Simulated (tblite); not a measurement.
## Run report: C$_{3}$H$_{7}$FSi (charge +1), frequency calculation

System: C$_{3}$H$_{7}$FSi, charge +1, multiplicity 2, SMILES [CH2+][CH]C[SiH2]F.
Method: GFN2-xTB harmonic vibrations, gas phase (tblite 0.8.0).

It belongs to a series of runs on one base structure; here: electron removed.

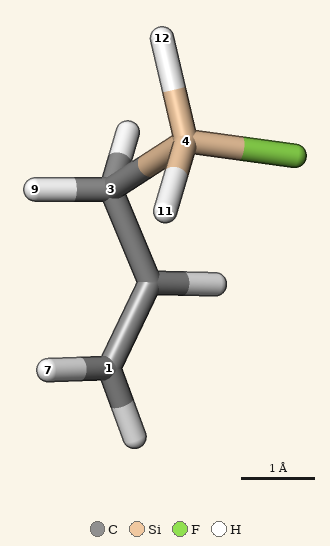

**Figure 1.** The structure as given in the input (stick view, seen at an oblique angle; atoms are numbered from 1 in the order of the input).

### Input
```
{"job": {"kind": "ir", "xc": "GFN2-xTB", "basis": "xTB"}, "charge": 1, "multiplicity": 2}
C     -1.784036     0.543604     0.622418
C     -0.897412    -0.460404     0.389007
C     -0.045863    -0.508245    -0.759794
Si     1.782449     0.279711    -0.189667
F      2.058997    -0.572638     1.120078
H     -2.503954     0.480709     1.422927
H     -1.826625     1.423954    -0.001571
H     -0.827378    -1.280263     1.093741
H     -0.355891     0.117361    -1.591611
H      0.241602    -1.511261    -1.063011
H      1.509607     1.649722     0.193296
H      2.649703    -0.162936    -1.261840
```

The first line tells a small driver script what to run in tblite; the rest is the geometry in Å.

Machine: 1 CPU thread, shared host.

Launch command:
```bash
OMP_NUM_THREADS=1 python <driver script> task.json out
```

### Log
```
mode    cm-1     km/mol
  1      51.6      5.53
  2     110.3      1.34
  3     146.9      8.08
  4     233.4      7.79
  5     366.1    108.98
  6     404.9     18.86
  7     442.1     14.50
  8     498.0     66.45
  9     514.1      7.68
 10     665.8     77.61
 11     699.1    158.47
 12     734.8     25.97
 13     891.8    195.50
 14     898.7     11.33
 15     919.6     32.98
 16     938.3     10.96
 17    1040.2      6.74
 18    1067.5     50.74
 19    1189.5      2.24
 20    1257.6      5.07
 21    1338.1     28.06
 22    1408.1      7.30
 23    1507.6     31.71
 24    2385.3     14.16
 25    2401.6    122.69
 26    3005.1     21.68
 27    3034.1      1.33
 28    3058.9      2.95
 29    3083.0     25.56
 30    3123.3     12.55
```

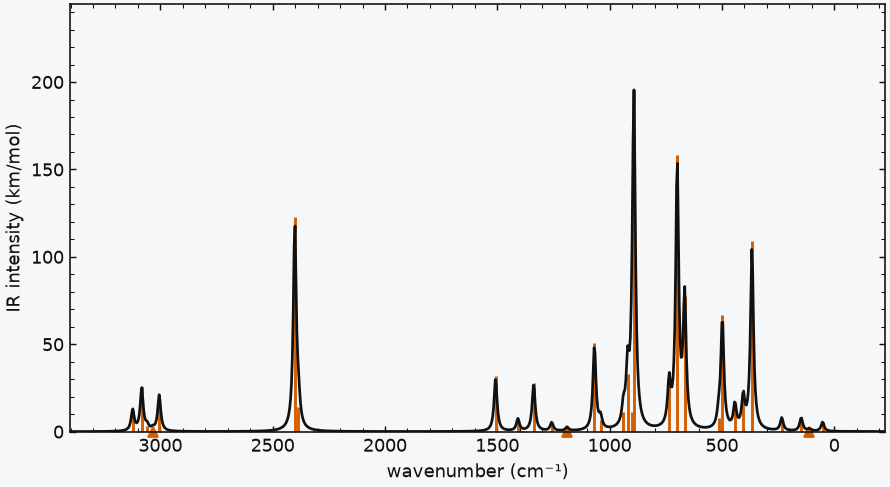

**Figure 2.** Harmonic infrared spectrum, unscaled: sticks (degenerate modes added up, dark ones marked on the axis) with a Lorentzian envelope of 16 cm⁻¹ full width, scaled to the tallest stick. 30 modes from 52 to 3123 cm⁻¹, none imaginary. The strongest line is at 892 cm⁻¹ (196 km/mol).

### Summary

```csv
quantity,value
outcome,converged
total energy,−435.2191 eV
zero-point energy,53.4880 kcal/mol
peak memory,0.18 GiB
```

Time and hardware: the GFN2-xTB harmonic vibrations run behind this (12 atoms in its input) took 0.2 s (wall time) on one thread of Arm Neoverse V2. The machine was shared with other jobs, which can slow a run.
